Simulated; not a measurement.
# The stack of 1T-SnS2 under 1T-HfS2, upper layer turned by 180° under a gate

Wanted: Fermi level and gate voltage of the stack of 1T-SnS2 under 1T-HfS2, upper layer turned by 180° as it is charged.

Main program and level: unnamed code; plane-wave DFT, PBE-D3(BJ), built-in PAW.

## 1. The starting structure

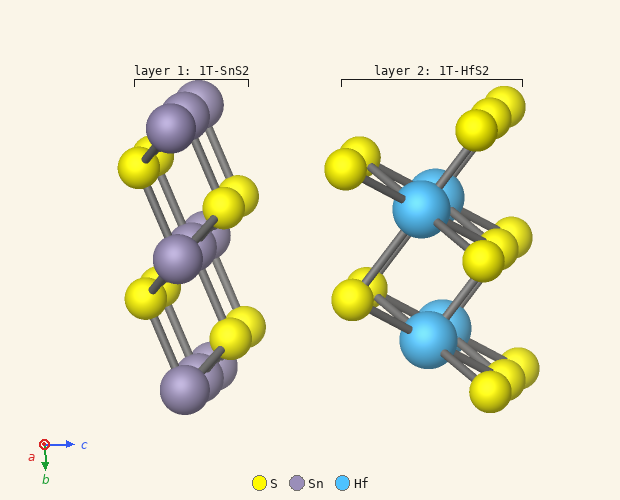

Start, viewed from the side, with the c axis across the page; sulfur yellow, tin purple, hafnium blue. 2×2×1 cells are drawn. Bonds to atoms that aren't drawn are left out. Some periodic images of atoms are drawn too.

The cell holds 6 atoms: 4 S, 1 Sn and 1 Hf. Its edges and angles: a = 3.670 Å, b = 3.670 Å, c = 47.027 Å, α = 90.0°, β = 90.0°, γ = 120.0°. Regions: layer 1: 1T-SnS2, 3 atoms (2 S and 1 Sn); layer 2: 1T-HfS2, 3 atoms (2 S and 1 Hf). Vacuum lies along c.

## 2. Relaxation

The starting cell is a guess, so the in-plane lattice and the atoms are relaxed first, with the slab cut off from its images along the normal.

File input.yaml:

```yaml
crystal:
  lattice:
    - [3.67, 0.0, 0.0]
    - [-1.835, 3.1783132319, 0.0]
    - [0.0, 0.0, 47.0273260323]
  atoms:
    - { symbol: S, position: [0.6666666667, 0.3333333333, 0.414652536] }
    - { symbol: Sn, position: [0.0, 0.0, 0.433951601] }
    - { symbol: S, position: [0.3333333333, 0.6666666667, 0.4532506659] }
    - { symbol: S, position: [0.6666666667, 0.3333333333, 0.5170433638] }
    - { symbol: Hf, position: [0.3333333333, 0.6666666667, 0.5511954139] }
    - { symbol: S, position: [0.0, 0.0, 0.585347464] }
  periodic: [true, true, false]
kpoints:
  mp_grid: { grid: [12, 12, 1] }
hamiltonian:
  xc: pbe
  dispersion: d3bj
scf:
  occupations: { method: fermi_dirac, width: 0.05 }
  convergence: { dr2_threshold: 1.0e-09 }
relax:
  f_tol: 0.004
  max_steps: 90
  cell: {}
output:
  write_potential: true
  write_density: true
  volumetric_format: npy
```

The run is started by

```sh
> dft run input.yaml --threads 4 --pin off --max-ram 12288MiB --backend cpu --events-out ev --progress --plain --runs-dir out
```

Numbers of over 12 decimals in the logs are rounded to 6 here.

Output:

```text
Warning: relax.cell: scf.convergence.dr2_threshold = 1e-9 eV is looser than the 1.84624198955e-10 eV advised for a relaxation that steers and ends on the stress (1e-10 eV for each atom of the cell: 6, times the square of relax.cell.stress_2d_tol = 0.05 N/m over 18.0 Å (the atoms' height at the walk's start and 5 Å past either face), 2.774e-2 GPa, over a crystal's default 0.05). What an SCF threshold leaves in a stress goes as its square root, and in the free energy as the threshold itself, and one threshold admits the most on a small cell: [figures from the program's tests cut] Set scf.convergence.dr2_threshold to 1.84624198955e-10 eV or tighter. [rest of the remark cut]
Engine: dft, aarch64-unknown-linux-gnu
Pseudopotentials: kind: paw
Pseudopotential: S, paw, valence charge 6, recommended cutoff 420 eV (normal), S.paw
Pseudopotential: Sn, paw, valence charge 14, recommended cutoff 420 eV (normal), Sn.paw
Pseudopotential: Hf, paw, valence charge 26, recommended cutoff 420 eV (normal), Hf.paw
Functional definition: PBE
  parameter kappa = 0.804
  parameter beta = 0.066725
  exchange = pbe_x(kappa = kappa, mu = beta*pi^2/3)
  correlation = pbe_c(beta = beta)
Crystal: 6 atoms, lattice volume = 548.546 Å³
Basis set: ecut = 420 eV, 10669 PW (Γ), exchange–correlation on 50×50×640 points (8 copies of the dense FFT grid, shifted against one another)
Bands: 39, of which v1, the nominal top of the filled ones, is band 32 counted from 1 (31 counted from 0)
Symmetry: 6 space group operations
Space group: P3m1 (ITA 156), of the structure as read, at distance tolerance 8.2e-5 Å
k-points: 19 of 144 (time reversal used)
Non-local potential: S, projectors of the file, l = 0: 2, l = 1: 2, l = 2: 2
Non-local potential: Sn, projectors of the file, l = 0: 2, l = 1: 2, l = 2: 2, l = 3: 2
Non-local potential: Hf, projectors of the file, l = 0: 3, l = 1: 2, l = 2: 2, l = 3: 3
PAW form: soft (Blöchl's): semilocal exchange-correlation on the pseudo side does not see the compensation charge
PAW one-centre angular grid: S, 110 points (default); XC on 64 Gauss nodes
PAW one-centre angular grid: Sn, 590 points (default); XC on 64 Gauss nodes
PAW one-centre angular grid: Hf, 590 points (default); XC on 64 Gauss nodes
Initial density: superposition of atomic densities (neutral atoms: chi_scale 0, normalization atom), corrected by the library's trained network
Initial wavefunctions: pseudopotential atomic-orbital guess
Functional: x = pbe(κ = 0.804, μ = 0.219515), c = pbe(β = 0.066725)
SCF iter   1: F=—  HF=-25357.119534 eV  |F-HF|=—  |Δ(HF+E_count)|=         —  Δρ=1.80e-3  dr2=5.50e-2  ethr=1.77e-3  ⟨swp⟩=18.9  Hψ=6011  notcnv=0  defer=5
preconditioner: auto → Resta (q_TF=auto, 1.907 Å⁻¹)  ε∞=1.7  [insulator: Δε(μ)=0.879 eV  Ē_g=13.738 eV  σ=0.050 eV  W_gap=1.00  n_scr=28 (ndim 8)  ℏωp=11.9 eV  f_vac=0.752  D(μ)=0.00/eV (n_scr^D=0)  ε∞_Penn≈1.7  vacuum switching on, ρ_ref=1.4e-2 e/Å³]
SCF iter   2: F=—  HF=-25357.106570 eV  |F-HF|=—  |Δ(HF+E_count)|=   1.30e-2  Δρ=1.05e-3  dr2=3.20e-2  ethr=8.60e-5  ⟨swp⟩=3.6  Hψ=1830  notcnv=0  defer=35
SCF iter   3: F=—  HF=-25357.105682 eV  |F-HF|=—  |Δ(HF+E_count)|=   8.88e-4  Δρ=7.43e-4  dr2=2.60e-2  ethr=4.99e-5  ⟨swp⟩=3.1  Hψ=1178  notcnv=0  defer=35
SCF iter   4: F=—  HF=-25357.103335 eV  |F-HF|=—  |Δ(HF+E_count)|=   2.35e-3  Δρ=3.26e-4  dr2=1.70e-3  ethr=4.06e-5  ⟨swp⟩=2.1  Hψ=1026  notcnv=0  defer=36
SCF iter   5: F=—  HF=-25357.103359 eV  |F-HF|=—  |Δ(HF+E_count)|=   2.41e-5  Δρ=1.55e-4  dr2=1.66e-4  ethr=2.65e-6  ⟨swp⟩=3.1  Hψ=1264  notcnv=0  defer=35
SCF iter   6: F=—  HF=-25357.103497 eV  |F-HF|=—  |Δ(HF+E_count)|=   1.39e-4  Δρ=5.23e-5  dr2=1.48e-5  ethr=2.59e-7  ⟨swp⟩=3.0  Hψ=1445  notcnv=0  defer=35
SCF iter   7: F=—  HF=-25357.103493 eV  |F-HF|=—  |Δ(HF+E_count)|=   4.51e-6  Δρ=2.38e-5  dr2=6.43e-6  ethr=2.32e-8  ⟨swp⟩=2.9  Hψ=1558  notcnv=0  defer=35
SCF iter   8: F=—  HF=-25357.103494 eV  |F-HF|=—  |Δ(HF+E_count)|=   1.00e-6  Δρ=7.73e-6  dr2=5.56e-7  ethr=1.01e-8  ⟨swp⟩=3.6  Hψ=1486  notcnv=0  defer=35
SCF iter   9: F=—  HF=-25357.103560 eV  |F-HF|=—  |Δ(HF+E_count)|=   6.56e-5  Δρ=3.07e-6  dr2=4.10e-8  ethr=8.69e-10  ⟨swp⟩=3.1  Hψ=1696  notcnv=0  defer=35
SCF iter  10: F=—  HF=-25357.103560 eV  |F-HF|=—  |Δ(HF+E_count)|=   5.82e-8  Δρ=1.16e-6  dr2=4.30e-9  ethr=6.41e-11  ⟨swp⟩=3.0  Hψ=1514  notcnv=0  defer=35
SCF iter  11: F=-25357.103560 eV  HF=-25357.103560 eV  |F-HF|=4.58e-9  |Δ(HF+E_count)|=   2.76e-8  Δρ=3.51e-7  dr2=3.95e-10  ethr=1.56e-12  ⟨swp⟩=13.2  Hψ=6631  notcnv=0
SCF 1 converged in 11 iterations: F = -25357.103560 eV  dr2 = 3.95e-10
  greatest PAW one-centre occupation: 0.999 electrons in one spin orbital (limit 2), on the Hf atom at site 4 (counted from 0), in its partial waves of l = 0
relax step   1: F+E_penalty+E_count = -25357.10355970 eV  Δ(F+E_penalty+E_count) = +0.000e0 eV  max|allowed force component| = 6.570e0 eV/Å  Δτ_max = 0.0000 Å  P = +22.414 N/m  Ω = 548.546 Å³  fix = [c, alpha, beta]  reactions: c +0.000 N/m  (11 SCF iters, accepted)
Crystal: 6 atoms, lattice volume = 556.271 Å³
Basis set: ecut = 420 eV, 10921 PW (Γ), exchange–correlation on 50×50×640 points (8 copies of the dense FFT grid, shifted against one another)
Initial density: handed on by an earlier stage of this run
Initial wavefunctions: those handed on with the density
iter 1 solved again at ethr=3.50e-4 eV; its pass at ethr=3.10e-3 eV (dr2=2.24e-1 eV) is discarded
SCF iter   1: F=—  HF=-25359.635359 eV  |F-HF|=—  |Δ(HF+E_count)|=         —  Δρ=4.63e-3  dr2=2.19e-1  ethr=3.50e-4  ⟨swp⟩=3.0  Hψ=5910  notcnv=0  defer=2
preconditioner: auto → Resta (q_TF=auto, 1.903 Å⁻¹)  ε∞=1.8  [insulator: Δε(μ)=0.817 eV  Ē_g=13.503 eV  σ=0.050 eV  W_gap=1.00  n_scr=28 (ndim 8)  ℏωp=11.8 eV  f_vac=0.751  D(μ)=0.00/eV (n_scr^D=0)  ε∞_Penn≈1.8  vacuum switching on, ρ_ref=1.3e-2 e/Å³]
SCF iter   2: F=—  HF=-25359.588457 eV  |F-HF|=—  |Δ(HF+E_count)|=   4.69e-2  Δρ=2.11e-3  dr2=3.08e-2  ethr=3.42e-4  ⟨swp⟩=5.1  Hψ=1663  notcnv=0  defer=8
SCF iter   3: F=—  HF=-25359.585792 eV  |F-HF|=—  |Δ(HF+E_count)|=   2.66e-3  Δρ=1.26e-3  dr2=1.63e-2  ethr=4.81e-5  ⟨swp⟩=2.7  Hψ=1282  notcnv=0  defer=35
SCF iter   4: F=—  HF=-25359.584776 eV  |F-HF|=—  |Δ(HF+E_count)|=   1.02e-3  Δρ=7.10e-4  dr2=7.18e-3  ethr=2.55e-5  ⟨swp⟩=2.4  Hψ=1019  notcnv=0  defer=35
SCF iter   5: F=—  HF=-25359.584259 eV  |F-HF|=—  |Δ(HF+E_count)|=   5.17e-4  Δρ=3.61e-4  dr2=7.98e-4  ethr=1.12e-5  ⟨swp⟩=2.4  Hψ=992  notcnv=0  defer=35
[...]
SCF iter  11: F=—  HF=-25360.845302 eV  |F-HF|=—  |Δ(HF+E_count)|=   1.97e-8  Δρ=6.42e-7  dr2=2.02e-9  ethr=2.62e-11  ⟨swp⟩=3.1  Hψ=1388  notcnv=0  defer=29
SCF iter  12: F=-25360.845302 eV  HF=-25360.845302 eV  |F-HF|=2.15e-10  |Δ(HF+E_count)|=   1.44e-9  Δρ=1.59e-7  dr2=4.11e-10  ethr=1.56e-12  ⟨swp⟩=12.8  Hψ=6267  notcnv=0
SCF 3 converged in 12 iterations: F = -25360.845302 eV  dr2 = 4.11e-10
relax step   3: F+E_penalty+E_count = -25360.84530209 eV  Δ(F+E_penalty+E_count) = -1.261e0 eV  max|allowed force component| = 2.031e0 eV/Å  Δτ_max = 0.1947 Å  P = +1.272 N/m  Ω = 554.138 Å³  energy of the carried Pulay correction = -5.291e-4 eV  fix = [c, alpha, beta]  reactions: c +0.000 N/m  (12 SCF iters, accepted)
[...]
relax step   4: F+E_penalty+E_count = -25361.23890532 eV  Δ(F+E_penalty+E_count) = -3.936e-1 eV  max|allowed force component| = 2.641e-1 eV/Å  Δτ_max = 0.1942 Å  P = -0.024 N/m  Ω = 543.978 Å³  energy of the carried Pulay correction = +4.362e-4 eV  fix = [c, alpha, beta]  reactions: c -0.000 N/m  (11 SCF iters, accepted)
[...]
relax step   5: F+E_penalty+E_count = -25361.27042077 eV  Δ(F+E_penalty+E_count) = -3.152e-2 eV  max|allowed force component| = 1.301e-1 eV/Å  Δτ_max = 0.1949 Å  P = -0.234 N/m  Ω = 542.630 Å³  energy of the carried Pulay correction = +5.656e-4 eV  fix = [c, alpha, beta]  reactions: c -0.000 N/m  (12 SCF iters, accepted)
[...]
relax step   6: F+E_penalty+E_count = -25361.27288936 eV  Δ(F+E_penalty+E_count) = -2.469e-3 eV  max|allowed force component| = 4.516e-2 eV/Å  Δτ_max = 0.0162 Å  P = -0.060 N/m  Ω = 539.276 Å³  energy of the carried Pulay correction = +8.890e-4 eV  fix = [c, alpha, beta]  reactions: c -0.000 N/m  (10 SCF iters, accepted)
[...]
relax step   7: F+E_penalty+E_count = -25361.27301967 eV  Δ(F+E_penalty+E_count) = -1.303e-4 eV  max|allowed force component| = 7.636e-3 eV/Å  Δτ_max = 0.0070 Å  P = -0.043 N/m  Ω = 539.718 Å³  energy of the carried Pulay correction = +8.463e-4 eV  fix = [c, alpha, beta]  reactions: c -0.000 N/m  (9 SCF iters, accepted)
[...]
relax step   8: F+E_penalty+E_count = -25361.27304136 eV  Δ(F+E_penalty+E_count) = -2.169e-5 eV  max|allowed force component| = 5.768e-4 eV/Å  Δτ_max = 0.0010 Å  P = -0.003 N/m  Ω = 539.574 Å³  energy of the carried Pulay correction = +8.603e-4 eV  fix = [c, alpha, beta]  reactions: c -0.000 N/m  (8 SCF iters, accepted)
Initial wavefunctions: pseudopotential atomic-orbital guess (no wavefunctions were taken with the density)
iter 1 solved again at ethr=2.48e-7 eV; its pass at ethr=3.10e-3 eV (dr2=1.58e-4 eV) is discarded
SCF iter   1: F=—  HF=-25361.272558 eV  |F-HF|=—  |Δ(HF+E_count)|=         —  Δρ=8.01e-6  dr2=4.95e-8  ethr=2.48e-7  ⟨swp⟩=6.3  Hψ=9188  notcnv=0
eigensolver tolerance schedule: the retry pair's looser diagonalisation over-reported the residual by 3200.64 of it (diagonalisation noise at 0.34 of the residual, at the tolerance the schedule requests for it); recorded, not acted on — ethr = c·dr2/N_el stays at c = 1.0e-1
SCF iter   2: F=—  HF=-25361.272593 eV  |F-HF|=—  |Δ(HF+E_count)|=   3.45e-5  Δρ=4.56e-6  dr2=4.34e-8  ethr=7.73e-11  ⟨swp⟩=5.4  Hψ=2805  notcnv=0
SCF iter   3: F=—  HF=-25361.272593 eV  |F-HF|=—  |Δ(HF+E_count)|=   1.13e-8  Δρ=2.41e-6  dr2=1.37e-8  ethr=6.79e-11  ⟨swp⟩=2.3  Hψ=1352  notcnv=0
SCF iter   4: F=—  HF=-25361.272593 eV  |F-HF|=—  |Δ(HF+E_count)|=   1.28e-8  Δρ=1.26e-6  dr2=2.86e-8  ethr=2.13e-11  ⟨swp⟩=3.1  Hψ=1438  notcnv=0
SCF iter   5: F=-25361.272593 eV  HF=-25361.272593 eV  |F-HF|=2.66e-10  |Δ(HF+E_count)|=  9.97e-10  Δρ=4.76e-7  dr2=9.38e-10  ethr=1.56e-12  ⟨swp⟩=16.0  Hψ=7218  notcnv=0
SCF 9 converged in 5 iterations: F = -25361.272593 eV  dr2 = 9.38e-10
relax step   9: F+E_penalty+E_count = -25361.27259255 eV  Δ(F+E_penalty+E_count) = +4.488e-4 eV  max|allowed force component| = 4.914e-4 eV/Å  Δτ_max = 0.0000 Å  P = -0.039 N/m  Ω = 539.574 Å³  fix = [c, alpha, beta]  reactions: c -0.000 N/m  stress off target by 3.87e-2 N/m on what of the cell is left free  SCF on the basis re-selected at this cell (its energy is not comparable with the rows above)  (5 SCF iters)
basis re-selected at this cell: Δ(F+E_penalty+E_count) = +4.488e-4 eV, ΔP = -0.035 N/m vs the last step (what re-selecting the basis moved, of the pressure what is left beyond the Pulay correction that the steps carried, after the strain that the cell walked since its last selection, with what the two solves' SCF thresholds leave and, on support functions, any second-order correction that the steps lacked; it is no m [...]
WARN: The output density's exchange-correlation potential varies sharply where the density is thin. Do not read a vacuum level from v_tot or v_xc, or from such a field of the output density. On a cell that repeats whose density bears no net charge and no dipole along the vacuum's axis use v_es (v_loc + v_h of the components); under efield.dipole_correction with no amplitude use v_es + v_field, which holds any externa [...]
SCF converged after 5 iterations
Free energy (F): -25361.272593 eV
Harris-Foulkes:  -25361.272593 eV  (|F-HF|=2.66e-10)
Internal energy: -25361.272592 eV  (E = F + TS)
E sigma→0 (E₀):  -25361.272592 eV
Entropy (-TS):   -0.000000 eV (-0.000 meV/atom)
Fermi energy:    -5.856772 eV
--- Per-component energies (eV) ---
  E_band       = -1250.418567
  E_kinetic    = 1034.587819
  E_local      = -275753.866048  (includes V_loc(G=0)·N_el)
  E_nonlocal   = -1159.862048
  E_hartree    = 137148.868879
  E_xc         = -1068.646362
  E_vxc        = -709.304221  (∫ρ·V_xc dr)
  E_paw        = -13470.648523  (= ΣΔE_a)
  E_vpaw       = 1040.282866  (= ΣTr[D̂ρ^β])
  E_aug_tail   = 0.000004  (compensation charges beyond the density's cutoff)
  E_ewald      = 127909.950691
  E_disp       = -1.657005  (pairwise vdW)
  E_smearing   = -0.000000  (= −TS)
  E_closure    = -0.000000  (closes the sum)
  Σ components = -25361.272593   (vs F -25361.272593, Δ=0.00e0)
--- Forces (eV/Å), atoms counted from 1 ---
  atom   1  S     -0.00000000     0.00000000    -0.00016457
  atom   2  Sn     0.00000000    -0.00000000     0.00009817
  atom   3  S      0.00000000    -0.00000000     0.00044559
  atom   4  S     -0.00000000     0.00000000     0.00008822
  atom   5  Hf    -0.00000000     0.00000000     0.00002204
  atom   6  S      0.00000000    -0.00000000    -0.00049182
  max |Σ_I F_I| component: 2.37e-6 eV/Å
--- 2D stress c σ (N/m, compression-positive) ---
       -0.038671      -0.000000       0.000000
       -0.000000      -0.038671       0.000000
        0.000000       0.000000      -0.000000
  P = ½ c Tr σ = -0.0387 N/m
--- Band table (eV; the first three rows and the last of 19) ---
  k-point 0: bands = [... 28 lower, -6.7884, -6.7884, -6.4279, -6.4279, -4.3511, -4.3511, -4.1268, -3.5452, ... 3 higher]
  k-point 1: bands = [... 28 lower, -6.9345, -6.7751, -6.7367, -6.6144, -4.3262, -4.1016, -3.8622, -3.3784, ... 3 higher]
  k-point 2: bands = [... 28 lower, -7.5302, -7.0154, -6.7059, -6.6861, -4.4718, -3.6966, -3.5862, -3.0453, ... 3 higher]
  k-point 18: bands = [... 28 lower, -8.2722, -8.2534, -7.3528, -7.3417, -4.1052, -3.6240, -2.8059, -2.7754, ... 3 higher]
  the weakly bound empty levels are not read free of the cell's end (no_gap_told)
--- Relaxed structure (8 steps of the walk, 8 accepted, 1 SCFs on fresh bases) ---
  F+E_penalty+E_count = -25361.27259255 eV   max|allowed force component| = 4.914e-4 eV/Å   (the final SCF, on the basis selected at the relaxed cell)
  cell:  # Å, volume = 539.5736 Å³
    - [3.639862, 0, 0]
    - [-1.819931, 3.152213, 0]
    - [0, 0, 47.0273260323]
  atoms:
    - { symbol: S, position: [0.666667, 0.333333, 0.398057] }
    - { symbol: Sn, position: [0, 0, 0.429787] }
    - { symbol: S, position: [0.333333, 0.666667, 0.461457] }
    - { symbol: S, position: [0.666667, 0.333333, 0.524694] }
    - { symbol: Hf, position: [0.333333, 0.666667, 0.555362] }
    - { symbol: S, position: [0, 0, 0.586084] }
```

Run time: 2 min. Hardware: 4 threads of Arm Neoverse V1, shared host; peak memory 1.1 GiB.

Relaxation path:

| step | energy less that of the first step (eV) | largest force component (eV/Å) | volume (Å³) |
| --- | --- | --- | --- |
| 1 | 0.0000 | 6.5703 | 548.55 |
| 2 | -2.4807 | 4.1731 | 556.27 |
| 3 | -3.7417 | 2.0310 | 554.14 |
| 4 | -4.1353 | 0.2641 | 543.98 |
| 5 | -4.1669 | 0.1301 | 542.63 |
| 6 | -4.1693 | 0.0452 | 539.28 |
| 7 | -4.1695 | 0.0076 | 539.72 |
| 8 | -4.1695 | 0.0006 | 539.57 |
| 9* | -4.1690 | 0.0005 | 539.57 |

Relaxation steps marked * repeat the geometry before them on a plane-wave basis chosen anew for their cell, so energy and pressure can jump there.

The run keeps the 6 symmetry operations that it works with, so distortions that break them were not tested.

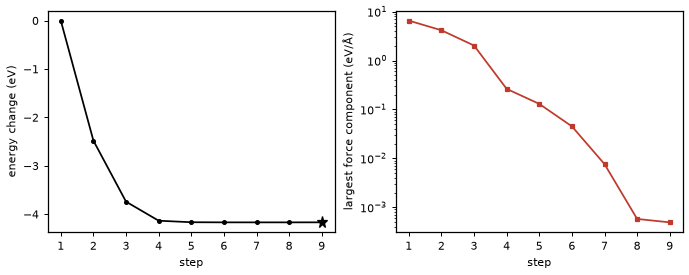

Energy and largest force along the relaxation. Stars mark steps on a basis chosen anew.

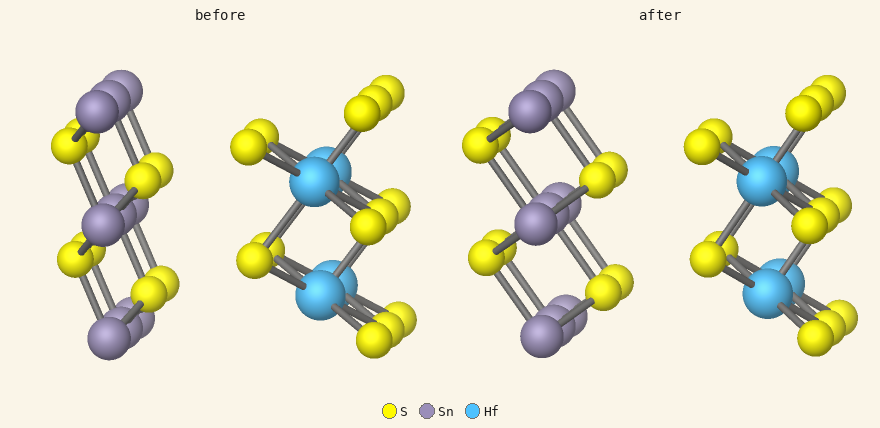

Before and after, at one scale. Bonds to atoms that aren't drawn are left out.

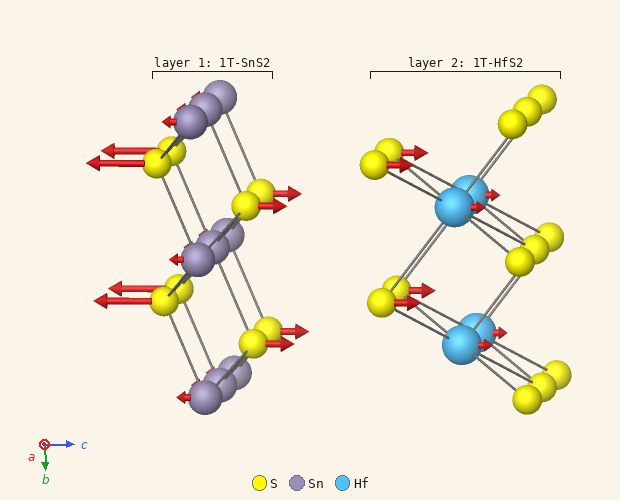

Displacements in the relaxation, exaggerated, measured against the changing cell; the longest in the cell stands for 0.78 Å. Bonds to atoms that aren't drawn are left out. 2×2×1 cells are drawn. Some periodic images of atoms are drawn too.

| cell as run | before | after | change |
| --- | --- | --- | --- |
| a (Å) | 3.670 | 3.640 | -0.8 % |
| b (Å) | 3.670 | 3.640 | -0.8 % |

The atoms that moved most (Å, along periodic axes as changes of fractional coordinates times the final cell, across vacuum about the mean position):

| atom | dx | dy | dz | length |
| --- | --- | --- | --- | --- |
| S1 | 0.000 | 0.000 | -0.780 | 0.780 |
| S3 | 0.000 | 0.000 | 0.386 | 0.386 |
| S4 | 0.000 | 0.000 | 0.360 | 0.360 |
| Hf5 | 0.000 | 0.000 | 0.196 | 0.196 |
| Sn2 | 0.000 | 0.000 | -0.196 | 0.196 |
| S6 | 0.000 | 0.000 | 0.035 | 0.035 |

The relaxed structure:

```xyz
6
Lattice="3.6399 0.0000 0.0000 -1.8199 3.1522 0.0000 0.0000 0.0000 47.0273" Properties=species:S:1:pos:R:3
S     1.8199    1.0507   18.7196
Sn    0.0000    0.0000   20.2117
S     0.0000    2.1015   21.7011
S     1.8199    1.0507   24.6749
Hf    0.0000    2.1015   26.1172
S     0.0000    0.0000   27.5620
```

The lattice constant a goes from 3.670 to 3.640 Å.

(Continued in part 2 of 3.)

[Logs are printed without paths, hosts, clocks, repeated set-up lines and the standing remarks that a program may print on its own settings, such as how far it seeks lower states.]

[Hosts, paths, dates, database ids (printed as entryN), source tags and the programs' standing remarks are cut or masked in the printed files.]

[Maps of the electrostatic potential energy from the program leave out the sawtooth potential of an applied field or a dipole correction, so their vacuum need not be flat; planar profiles and work functions include it.]
